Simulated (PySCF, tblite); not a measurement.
**C6H12FGeN: geometry, infrared bands and NMR shifts**

What infrared bands and NMR shifts should C6H12FGeN (`C/N=C\[C]([GeH3])=C(/C)CF`) show?

Computed with tblite 0.8.0 and PySCF 2.14.0, with density-fitted response routines of our own, on a single molecule in the gas phase. Atoms are numbered from 0 throughout.

## Step 1: The molecule as given

21 atoms, charge 0, multiplicity 1; geometry from: force field or distance geometry start.

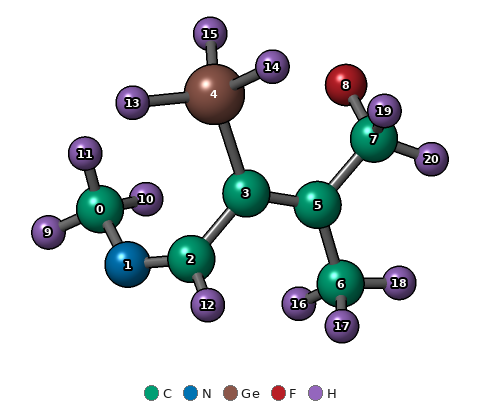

The starting geometry (carbon teal, nitrogen blue, germanium brown, fluorine red, hydrogen purple), atoms numbered.

## Step 2: Relaxing the molecule with GFN2-xTB

Job settings and geometry (Å):

```
{"job": {"kind": "relax", "xc": "GFN2-xTB", "basis": "xTB"}, "charge": 0, "multiplicity": 1}
C      2.732500    -0.216300     0.306500
N      2.100900    -0.951000    -0.796300
C      0.877700    -0.837800    -1.165600
C     -0.088500     0.094900    -0.527600
Ge     0.170100     1.977500    -0.842800
C     -1.138000    -0.385900     0.199600
C     -1.314100    -1.868700     0.398100
C     -2.127100     0.553800     0.844600
F     -1.514800     1.288500     1.833900
H      3.740400    -0.611500     0.487100
H      2.126800    -0.336200     1.236600
H      2.802800     0.857700     0.046500
H      0.500100    -1.476600    -1.948800
H      1.396400     2.176300    -1.787200
H     -1.088800     2.577400    -1.537400
H      0.433500     2.714000     0.501100
H     -0.410500    -2.297900     0.888400
H     -1.479100    -2.373100    -0.578300
H     -2.186800    -2.097500     1.055800
H     -2.561800     1.230500     0.083600
H     -2.980800    -0.001200     1.301700
```

The run is started by

```console
OMP_NUM_THREADS=1 python probes_run.py task.json out
```

One launch serves the whole session: the jobs run in the order shown.

Log:

```text
step      E/eV     max force
  0    -774.87413    2.451
  1    -775.02631    1.278
  2    -775.10803    0.767
  3    -775.14972    0.450
  4    -775.16498    0.390
  5    -775.17567    0.228
  6    -775.18180    0.157
  7    -775.18465    0.143
  8    -775.18774    0.120
  9    -775.18947    0.101
 10    -775.19118    0.100
 11    -775.19346    0.128
 12    -775.19658    0.162
 13    -775.19957    0.132
 14    -775.20181    0.117
 15    -775.20363    0.113
 16    -775.20555    0.102
 17    -775.20754    0.118
 18    -775.20932    0.088
 19    -775.21103    0.116
 20    -775.21326    0.150
 21    -775.21675    0.174
 22    -775.22175    0.251
 23    -775.22747    0.271
 24    -775.23347    0.227
 25    -775.23992    0.251
 26    -775.24675    0.234
 27    -775.25000    0.395
 28    -775.25653    0.205
 29    -775.26016    0.157
 30    -775.26763    0.180
 31    -775.27204    0.209
 32    -775.27855    0.222
 33    -775.28237    0.185
 34    -775.28592    0.140
 35    -775.28924    0.145
 36    -775.29282    0.145
 37    -775.29618    0.193
 38    -775.29940    0.210
 39    -775.30146    0.224
 40    -775.30549    0.143
 41    -775.30863    0.085
 42    -775.31082    0.111
 43    -775.31283    0.133
 44    -775.31474    0.107
 45    -775.31623    0.068
 46    -775.31712    0.066
 47    -775.31794    0.062
 48    -775.31900    0.077
 49    -775.32012    0.069
 50    -775.32109    0.058
 51    -775.32184    0.054
 52    -775.32257    0.055
 53    -775.32344    0.079
 54    -775.32451    0.103
 55    -775.32575    0.097
 56    -775.32694    0.066
 57    -775.32786    0.057
 58    -775.32852    0.072
 59    -775.32910    0.080
 60    -775.32988    0.063
 61    -775.33162    0.104
 62    -775.33322    0.112
 63    -775.33487    0.084
 64    -775.33595    0.068
 65    -775.33698    0.077
 66    -775.33830    0.103
 67    -775.34002    0.094
 68    -775.34178    0.086
 69    -775.34328    0.107
 70    -775.34379    0.191
 71    -775.34556    0.094
 72    -775.34671    0.068
 73    -775.34887    0.071
 74    -775.34962    0.068
 75    -775.35045    0.084
 76    -775.35143    0.082
 77    -775.35283    0.091
 78    -775.35450    0.109
 79    -775.35615    0.089
 80    -775.35732    0.069
 81    -775.35818    0.069
 82    -775.35896    0.063
 83    -775.35967    0.062
 84    -775.36019    0.048
 85    -775.36027    0.101
 86    -775.36081    0.051
 87    -775.36105    0.034
 88    -775.36147    0.025
 89    -775.36171    0.030
 90    -775.36205    0.052
 91    -775.36248    0.063
 92    -775.36328    0.070
 93    -775.36417    0.073
 94    -775.36498    0.058
 95    -775.36559    0.048
 96    -775.36611    0.044
 97    -775.36656    0.075
 98    -775.36705    0.050
 99    -775.36746    0.039
100    -775.36779    0.038
101    -775.36821    0.053
102    -775.36927    0.095
103    -775.37091    0.129
104    -775.37281    0.117
105    -775.37270    0.200
106    -775.37215    0.209
107    -775.37513    0.064
108    -775.37532    0.045
109    -775.37573    0.039
110    -775.37613    0.045
111    -775.37669    0.056
112    -775.37747    0.057
113    -775.37816    0.066
114    -775.37865    0.057
115    -775.37905    0.055
116    -775.37953    0.042
117    -775.37987    0.039
118    -775.37993    0.074
119    -775.38020    0.034
120    -775.38035    0.021
121    -775.38053    0.021
122    -775.38072    0.027
123    -775.38086    0.033
124    -775.38102    0.045
125    -775.38121    0.047
126    -775.38140    0.039
127    -775.38157    0.029
128    -775.38174    0.025
129    -775.38188    0.022
130    -775.38201    0.021
131    -775.38213    0.028
132    -775.38224    0.024
133    -775.38236    0.022
134    -775.38249    0.022
135    -775.38260    0.018
136    -775.38270    0.017
137    -775.38279    0.021
138    -775.38287    0.023
139    -775.38298    0.023
140    -775.38309    0.023
141    -775.38319    0.019
142    -775.38325    0.018
143    -775.38330    0.016
144    -775.38334    0.015
145    -775.38340    0.020
146    -775.38347    0.019
147    -775.38354    0.021
148    -775.38360    0.021
149    -775.38368    0.025
150    -775.38379    0.027
151    -775.38393    0.027
152    -775.38408    0.032
153    -775.38423    0.035
154    -775.38436    0.031
155    -775.38451    0.024
156    -775.38466    0.024
157    -775.38480    0.033
158    -775.38493    0.034
159    -775.38507    0.031
160    -775.38517    0.061
161    -775.38538    0.054
162    -775.38562    0.037
163    -775.38603    0.033
164    -775.38627    0.033
165    -775.38653    0.042
166    -775.38673    0.031
167    -775.38690    0.042
168    -775.38712    0.035
169    -775.38732    0.031
170    -775.38753    0.027
171    -775.38765    0.021
172    -775.38778    0.024
173    -775.38795    0.023
174    -775.38811    0.016
175    -775.38820    0.021
176    -775.38827    0.016
177    -775.38835    0.021
178    -775.38846    0.017
179    -775.38859    0.022
180    -775.38866    0.024
181    -775.38872    0.019
182    -775.38878    0.018
183    -775.38886    0.015
184    -775.38893    0.017
185    -775.38901    0.022
186    -775.38911    0.025
187    -775.38920    0.025
188    -775.38929    0.023
189    -775.38941    0.034
190    -775.38959    0.033
191    -775.38997    0.035
192    -775.39024    0.033
193    -775.39048    0.037
194    -775.39074    0.043
195    -775.39107    0.039
196    -775.39143    0.035
197    -775.39171    0.027
198    -775.39184    0.063
199    -775.39206    0.024
200    -775.39218    0.064
201    -775.39240    0.040
202    -775.39263    0.022
203    -775.39283    0.030
204    -775.39302    0.030
205    -775.39326    0.034
206    -775.39347    0.043
207    -775.39369    0.038
208    -775.39383    0.032
209    -775.39395    0.026
210    -775.39404    0.024
211    -775.39412    0.026
212    -775.39421    0.024
213    -775.39432    0.026
214    -775.39443    0.028
215    -775.39452    0.032
216    -775.39455    0.025
217    -775.39462    0.023
218    -775.39467    0.026
219    -775.39477    0.024
220    -775.39485    0.027
221    -775.39494    0.028
222    -775.39500    0.017
223    -775.39504    0.014
224    -775.39507    0.015
225    -775.39510    0.011
226    -775.39513    0.009
```

Step by step: (not every step is listed)

| step | energy from step 0 (eV) | largest force (eV/Å) |
| --- | --- | --- |
| 0 | 0.0000 | 2.4512 |
| 1 | -0.1522 | 1.2780 |
| 2 | -0.2339 | 0.7671 |
| 3 | -0.2756 | 0.4496 |
| 4 | -0.2908 | 0.3901 |
| 5 | -0.3015 | 0.2276 |
| 6 | -0.3077 | 0.1572 |
| 7 | -0.3105 | 0.1429 |
| 8 | -0.3136 | 0.1200 |
| 29 | -0.3860 | 0.1567 |
| 50 | -0.4470 | 0.0584 |
| 71 | -0.4714 | 0.0942 |
| 92 | -0.4891 | 0.0700 |
| 113 | -0.5040 | 0.0659 |
| 134 | -0.5084 | 0.0224 |
| 155 | -0.5104 | 0.0236 |
| 176 | -0.5141 | 0.0161 |
| 197 | -0.5176 | 0.0272 |
| 218 | -0.5205 | 0.0258 |
| 221 | -0.5208 | 0.0279 |
| 222 | -0.5209 | 0.0168 |
| 223 | -0.5209 | 0.0140 |
| 224 | -0.5209 | 0.0151 |
| 225 | -0.5210 | 0.0114 |
| 226 | -0.5210 | 0.0095 |

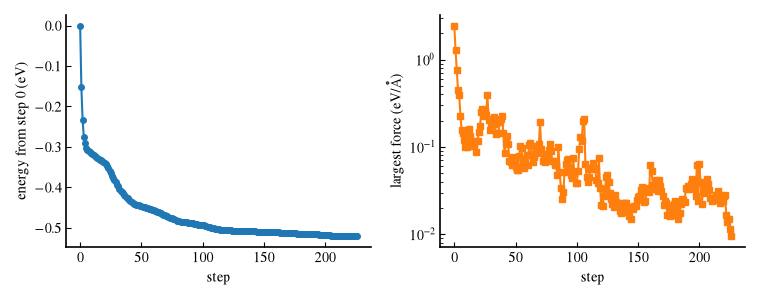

Energy and largest force along the relaxation.

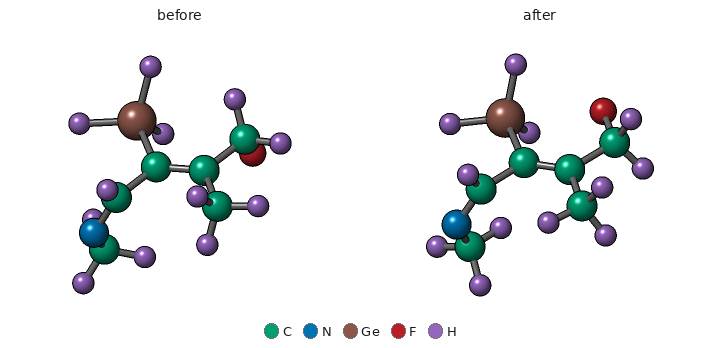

Before and after, at one scale.

Distances of close pairs at the start and the end, largest changes first:

| bond | before (Å) | after (Å) | change (Å) |
| --- | --- | --- | --- |
| Ge4–H14 | 1.558 | 1.491 | -0.067 |
| Ge4–H15 | 1.555 | 1.493 | -0.062 |
| Ge4–H13 | 1.561 | 1.502 | -0.059 |
| C3–Ge4 | 1.926 | 1.973 | +0.047 |
| C0–N1 | 1.468 | 1.430 | -0.038 |
| C3–C5 | 1.364 | 1.330 | -0.035 |
| C6–H18 | 1.116 | 1.090 | -0.026 |
| N1–C2 | 1.283 | 1.257 | -0.026 |

The end geometry stands in the next job.

## Step 3: Harmonic vibrations with GFN2-xTB

Job settings and geometry (Å):

```
{"job": {"kind": "ir", "xc": "GFN2-xTB", "basis": "xTB"}, "charge": 0, "multiplicity": 1}
C      2.664732    -0.334158     0.205660
N      2.057681    -0.870417    -0.972294
C      0.847787    -0.655710    -1.236656
C     -0.128562     0.175081    -0.500781
Ge     0.183061     2.109648    -0.732685
C     -1.098461    -0.385446     0.215491
C     -1.246055    -1.869290     0.404282
C     -2.152831     0.397406     0.944081
F     -1.961078     1.756302     0.822779
H      2.975532    -1.168937     0.836286
H      2.012361     0.333142     0.787004
H      3.563196     0.204883    -0.097012
H      0.477293    -1.106745    -2.155867
H      1.397955     2.222964    -1.608409
H     -0.946910     2.805482    -1.413077
H      0.494864     2.781638     0.563161
H     -1.086250    -2.132550     1.450395
H     -0.522244    -2.409779    -0.199443
H     -2.251086    -2.190808     0.130810
H     -3.149329     0.183131     0.538710
H     -2.140577     0.171105     2.017095
```

Log:

```text
mode    cm-1     km/mol
  1      32.4      0.85
  2      35.4      3.46
  3      91.4      0.25
  4     102.8      0.51
  5     117.7      1.72
  6     139.7      0.47
  7     177.4     11.26
  8     182.0      6.03
  9     236.6      1.54
 10     251.4      6.86
 11     296.1      6.28
 12     318.6      1.24
 13     411.1      8.34
 14     444.4      5.34
 15     492.7      5.01
 16     525.1     77.61
 17     560.9     53.44
 18     571.3     40.60
 19     717.7     14.73
 20     779.5    437.15
 21     830.2      3.95
 22     853.1    113.62
 23     882.5    110.74
 24     912.1      8.10
 25     925.7      3.03
 26     997.2      2.84
 27    1015.1     28.22
 28    1040.7     75.01
 29    1042.4      5.00
 30    1092.8      1.35
 31    1099.0     56.00
 32    1128.0      1.89
 33    1198.9      6.70
 34    1201.6     10.56
 35    1306.4     39.97
 36    1316.3      0.38
 37    1384.0      0.90
 38    1402.3      7.16
 39    1428.0      2.36
 40    1451.4      2.07
 41    1467.7     11.04
 42    1476.0      6.73
 43    1483.0      3.48
 44    1696.9     38.85
 45    1730.0    120.66
 46    1975.4    161.18
 47    2052.9    404.58
 48    2084.5    440.38
 49    2867.4     74.63
 50    2908.7     21.21
 51    2923.1     35.14
 52    2962.1     47.30
 53    2980.2     19.78
 54    2992.4     25.77
 55    2998.5     22.94
 56    3007.7     38.33
 57    3054.7     12.32
```

The strongest bands and the atoms that carry them (share of the mass-weighted mode):

```
cm⁻¹  km/mol                         atoms
 525    77.6  H14 30 %, H15 18 %, H13 12 %
 780   437.1  H15 35 %, H14 31 %, H13 27 %
 853   113.6  H14 39 %, H15 34 %, H13 22 %
 882   110.7  H13 50 %, H15 27 %, H14 21 %
1730   120.7              C2 51 %, N1 45 %
1975   161.2  H13 60 %, H15 21 %, H14 18 %
2053   404.6  H15 39 %, H13 38 %, H14 22 %
2084   440.4            H14 59 %, H15 39 %
```

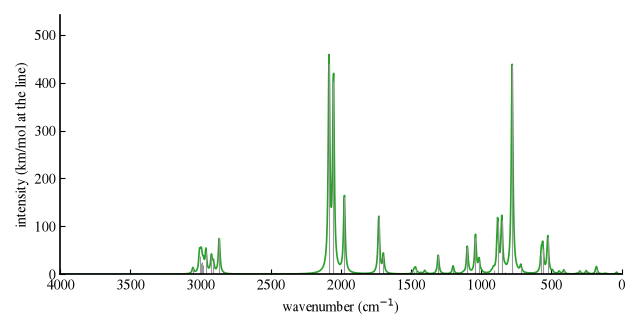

The infrared spectrum from these modes, unscaled. Lines are broadened to a width of 14 cm⁻¹ (Lorentzian).

## Step 4: Shielding tensors: PBE0/pcSseg-1

The job, as its differences from that of step 3:

```diff
@@ -1,2 +1,2 @@
-{"job": {"kind": "ir", "xc": "GFN2-xTB", "basis": "xTB"}, "charge": 0, "multiplicity": 1}
+{"job": {"kind": "nmr", "xc": "PBE0", "basis": "pcSseg-1"}, "charge": 0, "multiplicity": 1}
 C      2.664732    -0.334158     0.205660
```

Level: GIAO PBE0/pcSseg-1 NMR shielding, non-relativistic, gas phase.

Log:

```text
coarse grid: 78584 points
cycle   1  E = -2466.3260596300  dE =  4.020e-01  |g| = 9.891e-01  |ddm| = 4.254e+00
cycle   2  E = -2466.2697527269  dE =  5.631e-02  |g| = 1.105e+00  |ddm| = 1.348e+00
cycle   3  E = -2466.4168882460  dE = -1.471e-01  |g| = 1.887e-01  |ddm| = 8.724e-01
cycle   4  E = -2466.4224463752  dE = -5.558e-03  |g| = 8.595e-02  |ddm| = 1.932e-01
cycle   5  E = -2466.4238305894  dE = -1.384e-03  |g| = 1.728e-02  |ddm| = 8.741e-02
cycle   6  E = -2466.4238818222  dE = -5.123e-05  |g| = 6.849e-03  |ddm| = 1.807e-02
cycle   7  E = -2466.4238905935  dE = -8.771e-06  |g| = 1.843e-03  |ddm| = 7.254e-03
final grid: 167352 points
cycle   8  E = -2466.4238877860  dE =  1.670e-06  |g| = 3.248e-03  |ddm| = 5.385e-03
cycle   9  E = -2466.4238810651  dE =  6.721e-06  |g| = 6.118e-03  |ddm| = 8.148e-03
cycle  10  E = -2466.4238903896  dE = -9.324e-06  |g| = 4.159e-04  |ddm| = 5.378e-03
cycle  11  E = -2466.4238904253  dE = -3.568e-08  |g| = 7.271e-05  |ddm| = 3.975e-04
cycle  12  E = -2466.4238904264  dE = -1.106e-09  |g| = 1.667e-05  |ddm| = 7.145e-05
cycle  13  E = -2466.4238904264  dE = -5.048e-11  |g| = 4.167e-06  |ddm| = 1.785e-05
converged SCF energy = -2466.4238904264

GIAO shielding tensors (ppm)
atom      isotropic    diamagn.    paramagn.     s11        s22        s33       span
  0 C      143.377     251.037    -107.660    123.229    134.702    172.199     48.970
  1 N     -114.324     327.047    -441.371   -486.506   -131.556    275.089    761.596
  2 C       16.730     252.560    -235.830    -91.859     32.165    109.886    201.745
  3 C       51.951     267.376    -215.425    -33.329     43.121    146.062    179.391
  4 Ge    1563.374    2755.350   -1191.975   1465.366   1557.289   1667.469    202.103
  5 C       37.085     264.137    -227.052    -75.753     40.158    146.851    222.604
  6 C      169.093     248.219     -79.126    153.775    166.322    187.183     33.408
  7 C       95.883     242.666    -146.782     60.784     77.461    149.405     88.622
  8 F      417.495     477.401     -59.906    378.402    412.507    461.576     83.175
  9 H       28.169      30.434      -2.265     25.625     26.124     32.759      7.134
 10 H       28.185      33.892      -5.707     24.309     28.865     31.379      7.070
 11 H       28.058      29.607      -1.549     25.476     26.194     32.503      7.028
 12 H       23.283      31.271      -7.988     21.023     22.118     26.708      5.685
 13 H       28.207      29.961      -1.754     21.182     24.294     39.145     17.964
 14 H       27.542      29.501      -1.959     20.477     23.435     38.714     18.237
 15 H       27.494      29.953      -2.459     21.355     23.277     37.850     16.496
 16 H       30.313      30.165       0.148     26.727     27.782     36.430      9.703
 17 H       29.312      31.678      -2.365     24.320     30.230     33.387      9.067
 18 H       30.422      28.984       1.438     26.341     28.147     36.779     10.437
 19 H       26.459      28.368      -1.908     22.108     26.715     30.554      8.447
 20 H       26.465      29.107      -2.642     22.171     26.793     30.431      8.260
```

Wall time 79 s (1 thread of Arm Neoverse V1, shared host); peak memory 1.1 GiB.

Shifts follow as δ = σ(reference) − σ, with reference shieldings (ppm) from runs at the same level and on the same kind of geometry: 1H TMS 31.72, 13C TMS 186.9, 19F CFCl3 170.9, 15N NH3 267.7, 73Ge GeMe4 1331. The references are single molecules in the gas phase, so shifts against H2O, NH3, PH3, H3PO4 or CFCl3 are not on the usual liquid scales and can be off by tens of ppm. Atoms listed in one row are averaged.

```
        atoms                                 environment  σ (ppm)  δ (ppm)
           C2                                  C=N carbon     16.7    170.2
           C5             fully substituted alkene carbon     37.1    149.8
           C3             fully substituted alkene carbon     52.0    135.0
           C7                 allylic sp3 CH2 bonded to F     95.9     91.0
           C0                   methyl carbon bonded to N    143.4     43.5
           C6                       allylic methyl carbon    169.1     17.8
          H12                    hydrogen on a C=N carbon    23.28     8.43
     H19, H20  hydrogen on an allylic sp3 CH2 bonded to F    26.46     5.25
H13, H14, H15         hydrogen on a germanium bonded to C    27.75     3.97
 H9, H10, H11     hydrogen on a methyl carbon bonded to N    28.14     3.58
H16, H17, H18        hydrogen on an allylic methyl carbon    30.02     1.70
           N1                              imine nitrogen   -114.3    382.1
          Ge4                  germanium bonded to C, 3 H     1563     -232
           F8                   fluorine on an sp3 carbon    417.5   -246.5
```

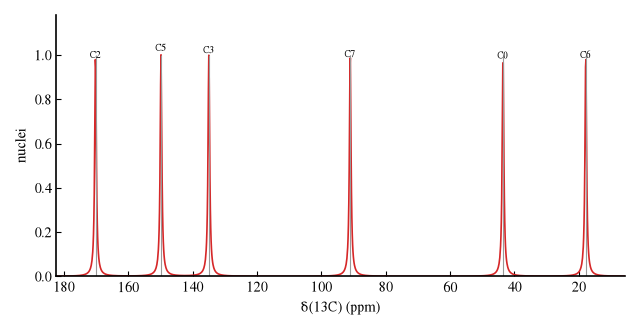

13C lines at the computed shifts, without couplings. Lines are broadened to a width of 0.61 ppm (Lorentzian).

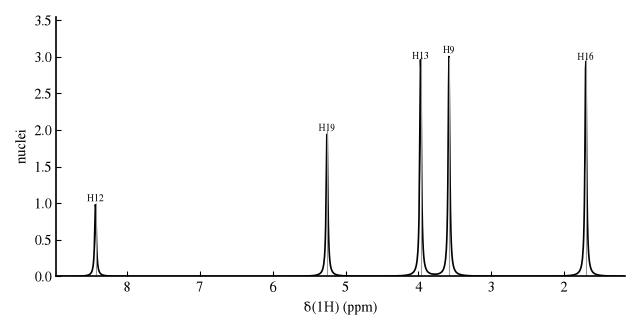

1H lines at the computed shifts, without couplings. Lines are broadened to a width of 0.03 ppm (Lorentzian).

The run also stored atomic charges by several schemes (e):

| atoms | Mulliken | IAO | Hirshfeld | ESP fit |
| --- | --- | --- | --- | --- |
| C0 | -0.11 | -0.31 | -0.08 | 0.00 |
| N1 | -0.41 | -0.27 | -0.16 | -0.59 |
| C2 | 0.12 | 0.01 | 0.03 | 0.46 |
| C3 | -0.54 | -0.29 | -0.10 | -0.24 |
| Ge4 | 0.39 | 0.48 | 0.27 | 0.10 |
| C5 | -0.35 | 0.02 | 0.00 | 0.24 |
| C6 | -0.16 | -0.43 | -0.11 | -0.56 |
| C7 | 0.29 | 0.03 | 0.03 | -0.08 |
| F8 | -0.34 | -0.31 | -0.07 | -0.18 |

ESP fit charges:

C0 0.00; N1 -0.59; C2 0.46; C3 -0.24; Ge4 0.10; C5 0.24; C6 -0.56; C7 -0.08; F8 -0.18; H9 0.09; H10 0.01; H11 0.10; H12 -0.02; H13 -0.02; H14 -0.02; H15 -0.01; H16 0.17; H17 0.18; H18 0.14; H19 0.12; H20 0.12

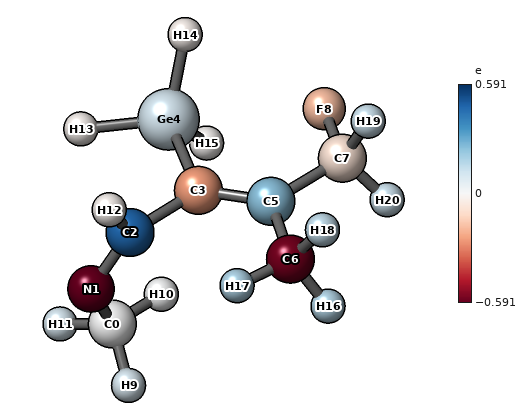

ESP fit charges, as colours on the atoms.

Mayer bond orders: C0–N1 0.99, N1–C2 1.97, C2–C3 1.02, C3–Ge4 0.79, C3–C5 1.80, C5–C6 1.09, C5–C7 1.05, C7–F8 0.87.

## Step 5: What came out

```
                                                              quantity                                      value
                             strongest single infrared mode (GFN2-xTB)                      2084 cm⁻¹, 440 km/mol
                                          zero-point energy (GFN2-xTB)                              99.6 kcal/mol
                                13C shifts against TMS (PBE0/pcSseg-1)  170.2, 149.8, 135.0, 91.0, 43.5, 17.8 ppm
1H shifts against TMS (PBE0/pcSseg-1, means over atoms taken as alike)           8.43, 5.25, 3.97, 3.58, 1.70 ppm
                                15N shifts against NH3 (PBE0/pcSseg-1)                                  382.1 ppm
                             73Ge shifts against GeMe4 (PBE0/pcSseg-1)                                   -232 ppm
                              19F shifts against CFCl3 (PBE0/pcSseg-1)                                 -246.5 ppm
```

**Reading.** Relaxing lowered the energy by 0.521 eV in 226 steps; the close pair that moved most is Ge4–H14, from 1.558 to 1.491 Å. No mode is imaginary among the 57: a minimum at this level. The strongest single mode, at 2084 cm⁻¹, moves mainly H14 and H15. GFN2-xTB is a fitted tight-binding method: band positions and strengths are rough. Its intensities can rank the bands wrongly. At PBE0/pcSseg-1: The widest tensor belongs to N1: span 762 ppm, with a paramagnetic part of -441 ppm. Spin-orbit coupling is left out, which matters for shieldings and couplings at and beside the heavy atoms.
